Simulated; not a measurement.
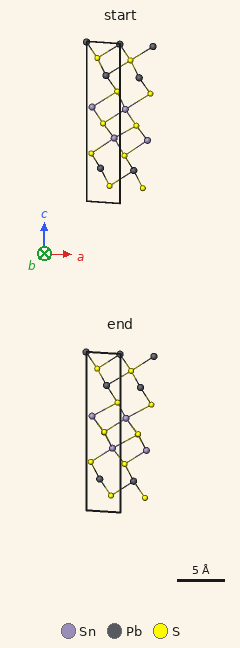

The structure of solid Sn$_{2}$Pb$_{3}$S$_{5}$ (a generated structure, set up in P1) (coarse preliminary run) before (top) and after (bottom) a relaxation, at one scale.

The picture is a ball-and-stick view of the cell of the calculation, reduced to other axes, repeated 2 × 1 × 1 with one cell outlined, seen along the b axis. Lengths and directions refer to the drawn axes.

Level of theory: DFT PBE, scalar-relativistic, plane waves, PAW. Set-up: plane-wave cutoff 420 eV; k-point mesh 6 × 6 × 6; occupations gaussian; smearing width 0.2 eV; no spin polarisation; cell and atoms relaxed; force threshold 0.025 eV/Å; at most 60 steps.

What changed between the two?

Answer. After 7 accepted moves (8 points after the start) the energy has fallen by 50.5 meV per atom. The largest force component goes from 1.2 to 0.0025 eV/Å. The pressure goes from 1.66 to 0.00 GPa. The SCF was repeated once at an unchanged geometry on a basis and grid sized afresh for the cell, which shifted the energy by 0.1 meV per atom at most. The largest move relative to the cell is that of a Sn atom, 0.22 Å in a general direction near [−3 −1 0]. Largest moves by element: Sn 0.22 Å, S 0.19 Å, Pb 0.18 Å. The drawn cell changes as follows: a 4.127 → 4.226 Å (+2.4 %), b 4.135 → 4.203 Å (+1.6 %), c 17.437 → 17.313 Å (−0.7 %), α 95.8° → 97.0°, β 90.7° → 90.1°, γ 118.9° → 119.8°; the volume changes by +2.1 %. Some distances before and after: S–Sn 2.750 → 3.118 Å, Pb–S 2.679 → 2.965 Å, S–Sn 3.099 → 2.861 Å, S–Sn 2.998 → 2.782 Å. Among the angles between lasting bonds that change: Pb–S–Pb 95.8° → 88.2°, S–Sn–S 85.4° → 92.9°, Pb–S–Pb 98.2° → 91.1°. The space group stays P1 (No. 1). Cost: 8.8 min on 4 threads of Arm Neoverse V1 (shared host), peak memory 1.7 GiB.
